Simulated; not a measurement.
**Run report: GeH4ClOF, molecular dynamics (part 1 of 3)**

- system: GeH4ClOF
- method: RKS B3LYP-D4/def2-SVP

It belongs to a series of runs on one base structure; here: dynamics from the highest image of the converged band. Figures and captions count atoms from 1; the log counts them from 0 in places.

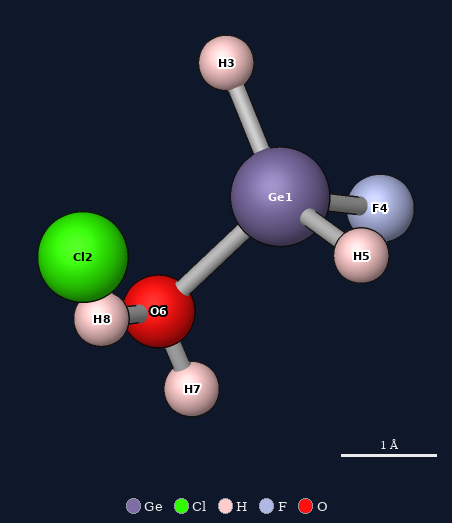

The input geometry (ball-and-stick view, seen at a tilt; atoms are numbered from 1 in the order of the input). Sticks mark near contacts. Bond lengths as drawn: F–Ge 1.76 Å, Ge–H 1.52 Å, Ge–O 1.92 Å and H–O 0.97 to 1.14 Å.

### Key numbers

- outcome: finished
- mean temperature over the second half: 447 K
- trajectory: 200 steps, 100 fs
- ensemble: nve
- temperature in the input: 300.0 K
- time step: 0.5 fs
- potential energy (last step): −73858.5255 eV
- mean-field energy (last step): −73858.2921 eV
- largest force (length of the vector) (last step): 1.225 eV/Å
- hardware: 2 threads of Intel Xeon (Granite Rapids), 32 GiB of memory available, shared host
- wall time: 4.6 min (CPU time 8.7 min)
- peak memory: 0.23 GiB

So short a trajectory is not equilibrated.

### Input
```yaml
crystal:
  periodic: [false, false, false]
  atoms:
    - { symbol: Ge, position_ang: [-0.202587, 0.068235, -0.167484] }
    - { symbol: Cl, position_ang: [-0.049626, -1.413973, 2.152681] }
    - { symbol: H, position_ang: [0.996593, 0.854353, 0.334791] }
    - { symbol: F, position_ang: [-0.9251, 1.087254, -1.407821] }
    - { symbol: H, position_ang: [-0.211729, -1.300714, -0.833096] }
    - { symbol: O, position_ang: [-1.670004, 0.356547, 1.030479] }
    - { symbol: H, position_ang: [-2.564013, 0.273945, 0.658596] }
    - { symbol: H, position_ang: [-1.314534, -0.431047, 1.767353] }
basis:
  gaussian: { orbitals: def2-SVP }
hamiltonian:
  xc: b3lyp
  dispersion: d4
md:
  timestep: 0.5
  n_steps: 200
  ensemble: nve
  temperature: 300.0
  initial_velocities: maxwell_boltzmann
  seed: 4196
```

Run as:
```bash
dft run input.yaml --threads 2 --pin off --max-ram 3072MiB --backend cpu --events-out ev --progress --plain --runs-dir out
```

### Output
```
Engine: dft, x86_64-unknown-linux-gnu
Functional definition: B3LYP
  parameter a0 = 0.2
  parameter ax = 0.72
  parameter ac = 0.81
  exchange = (1 - a0 - ax)*slater_x + ax*b88_x + a0*exact_x
  correlation = (1 - ac)*vwn_rpa_c + ac*lyp_c
1010 factors; integrals over basis functions are off by at most 2.6e-4 eV
mean field evaluation 1: about -73853.1688 eV, gradient 5.5e1 eV
mean field evaluation 2: about -73844.5032 eV, gradient 9.2e1 eV
mean field evaluation 4: about -73858.0330 eV, gradient 2.5e0 eV
mean field evaluation 8: about -73858.0572 eV, gradient 1.7e-1 eV
mean field evaluation 16: about -73858.0573 eV, gradient 6.6e-5 eV
mean field -73858.05727480 eV, -2714.2335420598 hartree, gradient 6.6e-5 eV, S^2 0.000000; 0 other end points of the search recorded, 0 dependent functions left out
the calculation of the forces begins
reference -73858.05749113 eV, -2714.2335500096 hartree; 35, 35 occupied and 63, 63 virtual orbitals, 1010 factors
md step     0: t =     0.00 fs  T =   300.0 K  F+E_penalty+E_count = -73858.30368690 eV  E_kin = 0.232668 eV  conserved = -73858.07101890 eV  (26 SCF iters)
these checks for a lower state are left out or cut short: starts, cluster_reference, orbital_swaps, neighbouring_geometries, increment
1010 factors; integrals over basis functions are off by at most 2.6e-4 eV
mean field -73858.05604150 eV, -2714.2334967368 hartree, gradient 1.2e-5 eV, S^2 0.000000; 0 other end points of the search recorded, 0 dependent functions left out
the calculation of the forces begins
reference -73858.05625761 eV, -2714.2335046785 hartree; 35, 35 occupied and 63, 63 virtual orbitals, 1010 factors
md step     1: t =     0.50 fs  T =   298.3 K  F+E_penalty+E_count = -73858.30236568 eV  E_kin = 0.231354 eV  conserved = -73858.07101132 eV  (31 SCF iters)
[... from here on the SCF iterations and repeated set-up lines of each step are left out, up to the last step ...]
md step     2: t =     1.00 fs  T =   293.4 K  F+E_penalty+E_count = -73858.29853686 eV  E_kin = 0.227551 eV  conserved = -73858.07098614 eV  (31 SCF iters)
md step     3: t =     1.50 fs  T =   285.8 K  F+E_penalty+E_count = -73858.29260111 eV  E_kin = 0.221654 eV  conserved = -73858.07094712 eV  (31 SCF iters)
md step     4: t =     2.00 fs  T =   276.3 K  F+E_penalty+E_count = -73858.28517579 eV  E_kin = 0.214275 eV  conserved = -73858.07090075 eV  (24 SCF iters)
md step     5: t =     2.50 fs  T =   265.8 K  F+E_penalty+E_count = -73858.27699105 eV  E_kin = 0.206136 eV  conserved = -73858.07085555 eV  (24 SCF iters)
md step     6: t =     3.00 fs  T =   255.2 K  F+E_penalty+E_count = -73858.26875622 eV  E_kin = 0.197936 eV  conserved = -73858.07081990 eV  (24 SCF iters)
md step     7: t =     3.50 fs  T =   245.3 K  F+E_penalty+E_count = -73858.26102781 eV  E_kin = 0.190228 eV  conserved = -73858.07079986 eV  (24 SCF iters)
md step     8: t =     4.00 fs  T =   236.4 K  F+E_penalty+E_count = -73858.25411284 eV  E_kin = 0.183314 eV  conserved = -73858.07079861 eV  (23 SCF iters)
md step     9: t =     4.50 fs  T =   228.5 K  F+E_penalty+E_count = -73858.24802750 eV  E_kin = 0.177214 eV  conserved = -73858.07081395 eV  (24 SCF iters)
md step    10: t =     5.00 fs  T =   221.4 K  F+E_penalty+E_count = -73858.24252633 eV  E_kin = 0.171686 eV  conserved = -73858.07084056 eV  (25 SCF iters)
md step    11: t =     5.50 fs  T =   214.4 K  F+E_penalty+E_count = -73858.23718533 eV  E_kin = 0.166314 eV  conserved = -73858.07087100 eV  (25 SCF iters)
md step    12: t =     6.00 fs  T =   207.1 K  F+E_penalty+E_count = -73858.23151700 eV  E_kin = 0.160620 eV  conserved = -73858.07089744 eV  (25 SCF iters)
md step    13: t =     6.50 fs  T =   198.8 K  F+E_penalty+E_count = -73858.22508845 eV  E_kin = 0.154173 eV  conserved = -73858.07091501 eV  (25 SCF iters)
md step    14: t =     7.00 fs  T =   189.1 K  F+E_penalty+E_count = -73858.21761079 eV  E_kin = 0.146691 eV  conserved = -73858.07091958 eV  (25 SCF iters)
md step    15: t =     7.50 fs  T =   178.0 K  F+E_penalty+E_count = -73858.20899649 eV  E_kin = 0.138086 eV  conserved = -73858.07091083 eV  (25 SCF iters)
md step    16: t =     8.00 fs  T =   165.7 K  F+E_penalty+E_count = -73858.19937125 eV  E_kin = 0.128481 eV  conserved = -73858.07088986 eV  (25 SCF iters)
md step    17: t =     8.50 fs  T =   152.4 K  F+E_penalty+E_count = -73858.18905434 eV  E_kin = 0.118194 eV  conserved = -73858.07086010 eV  (24 SCF iters)
md step    18: t =     9.00 fs  T =   138.8 K  F+E_penalty+E_count = -73858.17851032 eV  E_kin = 0.107685 eV  conserved = -73858.07082539 eV  (24 SCF iters)
md step    19: t =     9.50 fs  T =   125.7 K  F+E_penalty+E_count = -73858.16828587 eV  E_kin = 0.097496 eV  conserved = -73858.07079028 eV  (24 SCF iters)
md step    20: t =    10.00 fs  T =   113.7 K  F+E_penalty+E_count = -73858.15893701 eV  E_kin = 0.088178 eV  conserved = -73858.07075931 eV  (27 SCF iters)
md step    21: t =    10.50 fs  T =   103.4 K  F+E_penalty+E_count = -73858.15095539 eV  E_kin = 0.080219 eV  conserved = -73858.07073600 eV  (25 SCF iters)
md step    22: t =    11.00 fs  T =    95.4 K  F+E_penalty+E_count = -73858.14470508 eV  E_kin = 0.073981 eV  conserved = -73858.07072445 eV  (25 SCF iters)
md step    23: t =    11.50 fs  T =    89.8 K  F+E_penalty+E_count = -73858.14037037 eV  E_kin = 0.069645 eV  conserved = -73858.07072567 eV  (25 SCF iters)
md step    24: t =    12.00 fs  T =    86.6 K  F+E_penalty+E_count = -73858.13793319 eV  E_kin = 0.067194 eV  conserved = -73858.07073949 eV  (25 SCF iters)
md step    25: t =    12.50 fs  T =    85.6 K  F+E_penalty+E_count = -73858.13717649 eV  E_kin = 0.066412 eV  conserved = -73858.07076407 eV  (25 SCF iters)
md step    26: t =    13.00 fs  T =    86.3 K  F+E_penalty+E_count = -73858.13771694 eV  E_kin = 0.066922 eV  conserved = -73858.07079510 eV  (25 SCF iters)
md step    27: t =    13.50 fs  T =    88.0 K  F+E_penalty+E_count = -73858.13906652 eV  E_kin = 0.068238 eV  conserved = -73858.07082829 eV  (25 SCF iters)
md step    28: t =    14.00 fs  T =    90.1 K  F+E_penalty+E_count = -73858.14070754 eV  E_kin = 0.069850 eV  conserved = -73858.07085772 eV  (25 SCF iters)
md step    29: t =    14.50 fs  T =    91.9 K  F+E_penalty+E_count = -73858.14217903 eV  E_kin = 0.071300 eV  conserved = -73858.07087910 eV  (25 SCF iters)
md step    30: t =    15.00 fs  T =    93.2 K  F+E_penalty+E_count = -73858.14315252 eV  E_kin = 0.072264 eV  conserved = -73858.07088845 eV  (25 SCF iters)
md step    31: t =    15.50 fs  T =    93.6 K  F+E_penalty+E_count = -73858.14349211 eV  E_kin = 0.072608 eV  conserved = -73858.07088383 eV  (24 SCF iters)
md step    32: t =    16.00 fs  T =    93.4 K  F+E_penalty+E_count = -73858.14328408 eV  E_kin = 0.072419 eV  conserved = -73858.07086550 eV  (24 SCF iters)
md step    33: t =    16.50 fs  T =    92.8 K  F+E_penalty+E_count = -73858.14282990 eV  E_kin = 0.071994 eV  conserved = -73858.07083628 eV  (24 SCF iters)
md step    34: t =    17.00 fs  T =    92.6 K  F+E_penalty+E_count = -73858.14259922 eV  E_kin = 0.071798 eV  conserved = -73858.07080169 eV  (24 SCF iters)
md step    35: t =    17.50 fs  T =    93.3 K  F+E_penalty+E_count = -73858.14314474 eV  E_kin = 0.072376 eV  conserved = -73858.07076837 eV  (24 SCF iters)
md step    36: t =    18.00 fs  T =    95.7 K  F+E_penalty+E_count = -73858.14499364 eV  E_kin = 0.074250 eV  conserved = -73858.07074384 eV  (24 SCF iters)
md step    37: t =    18.50 fs  T =   100.3 K  F+E_penalty+E_count = -73858.14853221 eV  E_kin = 0.077798 eV  conserved = -73858.07073414 eV  (23 SCF iters)
md step    38: t =    19.00 fs  T =   107.2 K  F+E_penalty+E_count = -73858.15391205 eV  E_kin = 0.083170 eV  conserved = -73858.07074254 eV  (24 SCF iters)
md step    39: t =    19.50 fs  T =   116.3 K  F+E_penalty+E_count = -73858.16100046 eV  E_kin = 0.090232 eV  conserved = -73858.07076849 eV  (25 SCF iters)
md step    40: t =    20.00 fs  T =   127.1 K  F+E_penalty+E_count = -73858.16938995 eV  E_kin = 0.098582 eV  conserved = -73858.07080745 eV  (25 SCF iters)
md step    41: t =    20.50 fs  T =   138.8 K  F+E_penalty+E_count = -73858.17846660 eV  E_kin = 0.107614 eV  conserved = -73858.07085240 eV  (24 SCF iters)
md step    42: t =    21.00 fs  T =   150.4 K  F+E_penalty+E_count = -73858.18752051 eV  E_kin = 0.116625 eV  conserved = -73858.07089570 eV  (26 SCF iters)
md step    43: t =    21.50 fs  T =   161.1 K  F+E_penalty+E_count = -73858.19587039 eV  E_kin = 0.124941 eV  conserved = -73858.07092932 eV  (25 SCF iters)
md step    44: t =    22.00 fs  T =   170.2 K  F+E_penalty+E_count = -73858.20297967 eV  E_kin = 0.132031 eV  conserved = -73858.07094863 eV  (25 SCF iters)
md step    45: t =    22.50 fs  T =   177.4 K  F+E_penalty+E_count = -73858.20853383 eV  E_kin = 0.137582 eV  conserved = -73858.07095214 eV  (23 SCF iters)
md step    46: t =    23.00 fs  T =   182.5 K  F+E_penalty+E_count = -73858.21246975 eV  E_kin = 0.141529 eV  conserved = -73858.07094061 eV  (24 SCF iters)
md step    47: t =    23.50 fs  T =   185.7 K  F+E_penalty+E_count = -73858.21495903 eV  E_kin = 0.144040 eV  conserved = -73858.07091863 eV  (24 SCF iters)
md step    48: t =    24.00 fs  T =   187.5 K  F+E_penalty+E_count = -73858.21634646 eV  E_kin = 0.145455 eV  conserved = -73858.07089113 eV  (24 SCF iters)
md step    49: t =    24.50 fs  T =   188.5 K  F+E_penalty+E_count = -73858.21706838 eV  E_kin = 0.146205 eV  conserved = -73858.07086356 eV  (24 SCF iters)
md step    50: t =    25.00 fs  T =   189.2 K  F+E_penalty+E_count = -73858.21756414 eV  E_kin = 0.146723 eV  conserved = -73858.07084103 eV  (24 SCF iters)
md step    51: t =    25.50 fs  T =   190.0 K  F+E_penalty+E_count = -73858.21819771 eV  E_kin = 0.147371 eV  conserved = -73858.07082676 eV  (24 SCF iters)
md step    52: t =    26.00 fs  T =   191.3 K  F+E_penalty+E_count = -73858.21920307 eV  E_kin = 0.148380 eV  conserved = -73858.07082272 eV  (24 SCF iters)
md step    53: t =    26.50 fs  T =   193.2 K  F+E_penalty+E_count = -73858.22065370 eV  E_kin = 0.149825 eV  conserved = -73858.07082899 eV  (23 SCF iters)
md step    54: t =    27.00 fs  T =   195.5 K  F+E_penalty+E_count = -73858.22245783 eV  E_kin = 0.151613 eV  conserved = -73858.07084491 eV  (24 SCF iters)
md step    55: t =    27.50 fs  T =   197.9 K  F+E_penalty+E_count = -73858.22437115 eV  E_kin = 0.153503 eV  conserved = -73858.07086853 eV  (24 SCF iters)
md step    56: t =    28.00 fs  T =   200.0 K  F+E_penalty+E_count = -73858.22602634 eV  E_kin = 0.155129 eV  conserved = -73858.07089728 eV  (24 SCF iters)
md step    57: t =    28.50 fs  T =   201.2 K  F+E_penalty+E_count = -73858.22697593 eV  E_kin = 0.156048 eV  conserved = -73858.07092818 eV  (24 SCF iters)
md step    58: t =    29.00 fs  T =   200.9 K  F+E_penalty+E_count = -73858.22674664 eV  E_kin = 0.155791 eV  conserved = -73858.07095598 eV  (24 SCF iters)
md step    59: t =    29.50 fs  T =   198.5 K  F+E_penalty+E_count = -73858.22491159 eV  E_kin = 0.153935 eV  conserved = -73858.07097679 eV  (24 SCF iters)
md step    60: t =    30.00 fs  T =   193.6 K  F+E_penalty+E_count = -73858.22116321 eV  E_kin = 0.150178 eV  conserved = -73858.07098508 eV  (24 SCF iters)
md step    61: t =    30.50 fs  T =   186.2 K  F+E_penalty+E_count = -73858.21538921 eV  E_kin = 0.144411 eV  conserved = -73858.07097779 eV  (24 SCF iters)
md step    62: t =    31.00 fs  T =   176.4 K  F+E_penalty+E_count = -73858.20772382 eV  E_kin = 0.136770 eV  conserved = -73858.07095375 eV  (24 SCF iters)
md step    63: t =    31.50 fs  T =   164.6 K  F+E_penalty+E_count = -73858.19856348 eV  E_kin = 0.127648 eV  conserved = -73858.07091527 eV  (23 SCF iters)
md step    64: t =    32.00 fs  T =   151.7 K  F+E_penalty+E_count = -73858.18852978 eV  E_kin = 0.117662 eV  conserved = -73858.07086785 eV  (27 SCF iters)
md step    65: t =    32.50 fs  T =   138.7 K  F+E_penalty+E_count = -73858.17837983 eV  E_kin = 0.107560 eV  conserved = -73858.07081981 eV  (24 SCF iters)
md step    66: t =    33.00 fs  T =   126.5 K  F+E_penalty+E_count = -73858.16887731 eV  E_kin = 0.098097 eV  conserved = -73858.07078075 eV  (24 SCF iters)
md step    67: t =    33.50 fs  T =   115.9 K  F+E_penalty+E_count = -73858.16065070 eV  E_kin = 0.089894 eV  conserved = -73858.07075698 eV  (24 SCF iters)
md step    68: t =    34.00 fs  T =   107.4 K  F+E_penalty+E_count = -73858.15408283 eV  E_kin = 0.083331 eV  conserved = -73858.07075231 eV  (23 SCF iters)
md step    69: t =    34.50 fs  T =   101.2 K  F+E_penalty+E_count = -73858.14925406 eV  E_kin = 0.078488 eV  conserved = -73858.07076579 eV  (24 SCF iters)
md step    70: t =    35.00 fs  T =    96.9 K  F+E_penalty+E_count = -73858.14595882 eV  E_kin = 0.075167 eV  conserved = -73858.07079213 eV  (24 SCF iters)
md step    71: t =    35.50 fs  T =    94.1 K  F+E_penalty+E_count = -73858.14378758 eV  E_kin = 0.072964 eV  conserved = -73858.07082346 eV  (25 SCF iters)
md step    72: t =    36.00 fs  T =    92.1 K  F+E_penalty+E_count = -73858.14224816 eV  E_kin = 0.071396 eV  conserved = -73858.07085180 eV  (24 SCF iters)
md step    73: t =    36.50 fs  T =    90.3 K  F+E_penalty+E_count = -73858.14089169 eV  E_kin = 0.070021 eV  conserved = -73858.07087069 eV  (25 SCF iters)
md step    74: t =    37.00 fs  T =    88.4 K  F+E_penalty+E_count = -73858.13941353 eV  E_kin = 0.068537 eV  conserved = -73858.07087650 eV  (25 SCF iters)
md step    75: t =    37.50 fs  T =    86.2 K  F+E_penalty+E_count = -73858.13771032 eV  E_kin = 0.066842 eV  conserved = -73858.07086881 eV  (25 SCF iters)
md step    76: t =    38.00 fs  T =    83.9 K  F+E_penalty+E_count = -73858.13588933 eV  E_kin = 0.065039 eV  conserved = -73858.07085010 eV  (25 SCF iters)
md step    77: t =    38.50 fs  T =    81.8 K  F+E_penalty+E_count = -73858.13423691 eV  E_kin = 0.063413 eV  conserved = -73858.07082397 eV  (25 SCF iters)
md step    78: t =    39.00 fs  T =    80.4 K  F+E_penalty+E_count = -73858.13316181 eV  E_kin = 0.062368 eV  conserved = -73858.07079419 eV  (25 SCF iters)
md step    79: t =    39.50 fs  T =    80.4 K  F+E_penalty+E_count = -73858.13312800 eV  E_kin = 0.062363 eV  conserved = -73858.07076537 eV  (24 SCF iters)
md step    80: t =    40.00 fs  T =    82.3 K  F+E_penalty+E_count = -73858.13458457 eV  E_kin = 0.063843 eV  conserved = -73858.07074197 eV  (24 SCF iters)
md step    81: t =    40.50 fs  T =    86.6 K  F+E_penalty+E_count = -73858.13790061 eV  E_kin = 0.067174 eV  conserved = -73858.07072703 eV  (24 SCF iters)
md step    82: t =    41.00 fs  T =    93.6 K  F+E_penalty+E_count = -73858.14331127 eV  E_kin = 0.072588 eV  conserved = -73858.07072316 eV  (24 SCF iters)
md step    83: t =    41.50 fs  T =   103.3 K  F+E_penalty+E_count = -73858.15087490 eV  E_kin = 0.080143 eV  conserved = -73858.07073207 eV  (24 SCF iters)
md step    84: t =    42.00 fs  T =   115.6 K  F+E_penalty+E_count = -73858.16044698 eV  E_kin = 0.089693 eV  conserved = -73858.07075394 eV  (25 SCF iters)
md step    85: t =    42.50 fs  T =   130.1 K  F+E_penalty+E_count = -73858.17167751 eV  E_kin = 0.100890 eV  conserved = -73858.07078718 eV  (25 SCF iters)
md step    86: t =    43.00 fs  T =   146.0 K  F+E_penalty+E_count = -73858.18403691 eV  E_kin = 0.113209 eV  conserved = -73858.07082836 eV  (25 SCF iters)
md step    87: t =    43.50 fs  T =   162.5 K  F+E_penalty+E_count = -73858.19687210 eV  E_kin = 0.125999 eV  conserved = -73858.07087271 eV  (27 SCF iters)
md step    88: t =    44.00 fs  T =   178.7 K  F+E_penalty+E_count = -73858.20948653 eV  E_kin = 0.138573 eV  conserved = -73858.07091364 eV  (31 SCF iters)
md step    89: t =    44.50 fs  T =   193.8 K  F+E_penalty+E_count = -73858.22123694 eV  E_kin = 0.150291 eV  conserved = -73858.07094561 eV  (31 SCF iters)
md step    90: t =    45.00 fs  T =   207.2 K  F+E_penalty+E_count = -73858.23162446 eV  E_kin = 0.160660 eV  conserved = -73858.07096397 eV  (31 SCF iters)
```
